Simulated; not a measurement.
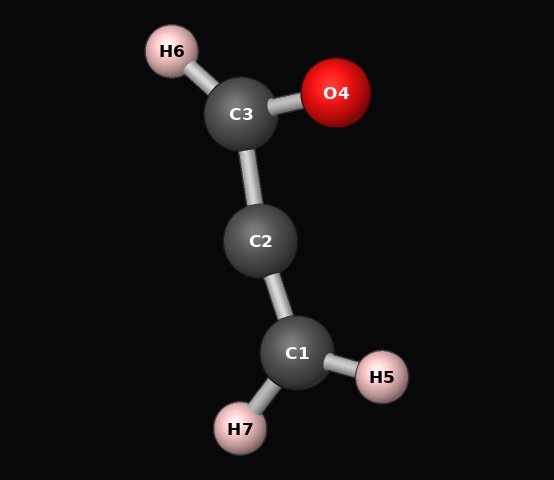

The questions are on Mulliken charges. State: charge +1, singlet. The computed structure is the end point of a PBE-D4/def2-SVP optimisation. No frequency run is at hand to confirm it as a minimum. Method: RKS PBE-D4/def2-SVP.

> Which atom carries the highest charge (most positive or least negative)?

C3 (0.29 e).

> And the lowest?

C1, O4 (−0.03 e).

List the Mulliken charges.

```json
{"atom": "C1", "value (e)": "−0.03"}
{"atom": "C2", "value (e)": "0.19"}
{"atom": "C3", "value (e)": "0.29"}
{"atom": "O4", "value (e)": "−0.03"}
{"atom": "H5", "value (e)": "0.21"}
{"atom": "H6", "value (e)": "0.17"}
{"atom": "H7", "value (e)": "0.20"}
```

Mulliken values depend strongly on the basis set and can even reverse the polarity of a bond.

Run time: the run behind this (7 atoms in its input) needed 18 s on 2 threads of Arm Neoverse V1. The host was shared, so the time is rough. The program was a development build.
